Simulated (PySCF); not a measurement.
## Electronic structure of C5H13NSi2 in real space

Input

```
{"job": {"kind": "nmr", "xc": "PBE0", "basis": "pcSseg-1"}, "charge": 0, "multiplicity": 1}
Si     1.614255    -1.657733     0.469824
N      1.347818    -0.049394    -0.125251
Si     1.759370     1.377788     0.772458
C      0.409210     0.102933    -1.227797
C     -1.023538     0.126233    -0.814654
C     -1.916643     1.237422    -0.347668
C     -1.744909     0.006297     0.482083
C     -2.023152    -0.973637    -0.611510
H      0.547079    -2.121031     1.368930
H      2.884801    -1.626985     1.185270
H      1.659293    -2.524937    -0.709907
H      0.762545     1.721572     1.796899
H      1.834916     2.462229    -0.208928
H      3.045627     1.108431     1.404688
H      0.557794    -0.723574    -1.930573
H      0.638767     1.034448    -1.755555
H     -2.863283     1.400234    -0.853895
H     -1.443619     2.148990    -0.002963
H     -1.437837    -0.128090     1.495931
H     -1.641823    -1.981067    -0.496600
H     -2.975592    -0.923185    -1.130167
```

Command:

```sh
OMP_NUM_THREADS=1 python probes_run.py task.json out
```

Geometry: GFN2-xTB.

All numbers below come from PBE0/pcSseg-1, SCF density, gas phase, non-relativistic in PySCF.

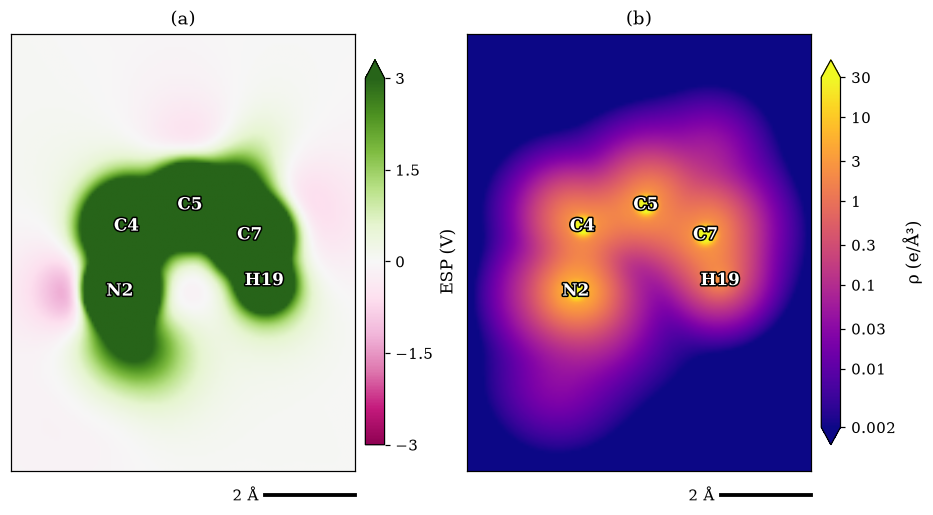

Figure 1. (a) molecular electrostatic potential; (b) total electron density on the plane of atoms C4, C5 and C7.

### What do the fields say about this system?

The plane passes through N, C and H nuclei. C–N (1.46 Å): the density is about 1.8 e/Å³ at the midpoint. C–C (1.49 Å): the density is about 1.5 e/Å³ at the midpoint. C–H (1.07 Å): ρ at the midpoint is about 2.1 e/Å³. In this plane, outside the dense part of the molecule, the potential is most negative (−1.3 V) near N2.

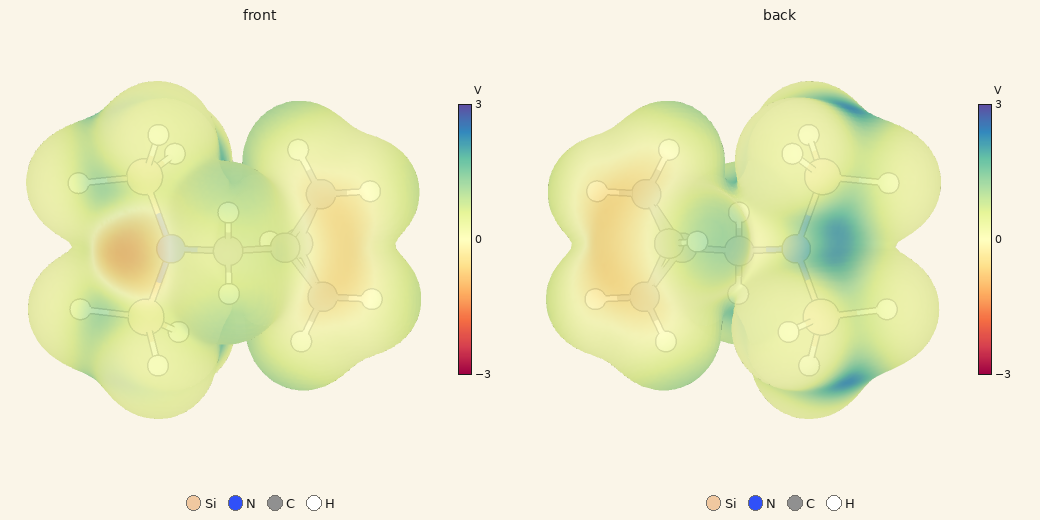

Figure 2. The electrostatic potential painted on the density surface at 0.004 e/bohr³, seen from the front and from behind; red is negative and blue positive.

### Describe the electrostatic potential map.

The most negative region (about −0.8 V) lies over N2, the most positive (about +2.1 V) over Si1 and Si3.

Timing: the PBE0/pcSseg-1 NMR shielding run behind this (21 atoms in its input) took 97 s of wall time on one thread of Arm Neoverse N1, with a peak memory of 1 GiB. The host was shared with other jobs, which can slow a run.
